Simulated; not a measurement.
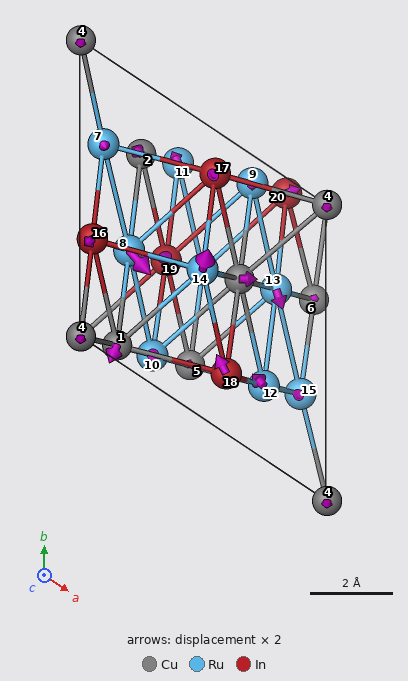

This is a relaxation of crystalline In$_{5}$Cu$_{6}$Ru$_{9}$ (a generated structure, set up in P1) (coarse preliminary run). The starting structure is drawn; purple arrows show the displacements (the part carried along by the change of the cell is left out), magnified 2 times.

Style: ball-and-stick. Shown: the cell of the calculation, along the c axis.

Case: elements placed on the fcc lattice with unlike neighbours.

Method: DFT PBE, scalar-relativistic, plane waves, PAW. Settings: plane-wave cutoff 420 eV; k-point mesh 2 × 2 × 2; occupations gaussian; smearing width 0.1 eV; mesh shifted by (0.5, 0.5, 0.5); no spin polarisation; cell and atoms relaxed; force threshold 0.04 eV/Å; at most 50 steps.

Atoms of which element are displaced furthest, and by how much?

Answer. Ruthenium: up to 0.46 Å, against 0.27 Å for copper.

What happened in the run?

Answer. The energy falls by 134 meV per atom in 11 accepted moves (14 points after the start). The largest force component goes from 1.2 to 0.036 eV/Å. Pressure: −13.23 GPa at the start and 0.09 GPa at the end. The line search rejected the trial steps at points 6, 11 of the run. At 1 point the geometry stayed and the basis and grid were re-selected for the new cell (energy shift of 0.8 meV per atom at most each time). The atom that moves furthest relative to the cell is a Ru atom (0.46 Å along [3 −1 2]). Largest moves by element: Ru 0.46 Å, Cu 0.27 Å, In 0.27 Å. The volume changes by −8.4 %, with a 7.589 → 7.344 Å (−3.2 %), b 7.589 → 7.404 Å (−2.4 %), c 7.589 → 7.348 Å (−3.2 %), α 106.6° → 109.0°, β 106.6° → 107.9°, γ 115.4° → 112.0°. Among the contacts that change: In–Ru 3.988 → 3.100 Å, Cu–Ru 2.890 → 3.355 Å, Ru–Ru 2.875 → 3.297 Å, Cu–Ru 2.857 → 3.277 Å. The space group stays P1 (No. 1).

Limits of the set-up: the k-point mesh is coarse for a cell with partly filled bands.

Run time: the PBE cell relaxation behind this (20 atoms in its input) took 3 min on 4 threads of Arm Neoverse V2, with a peak memory of 1.6 GiB. Launch command: `dft run input.yaml --threads 4 --pin off --max-ram 9216MiB --backend cpu --events-out ev --progress --plain --runs-dir out`. The host was shared, so the time is rough. The program was a development build.
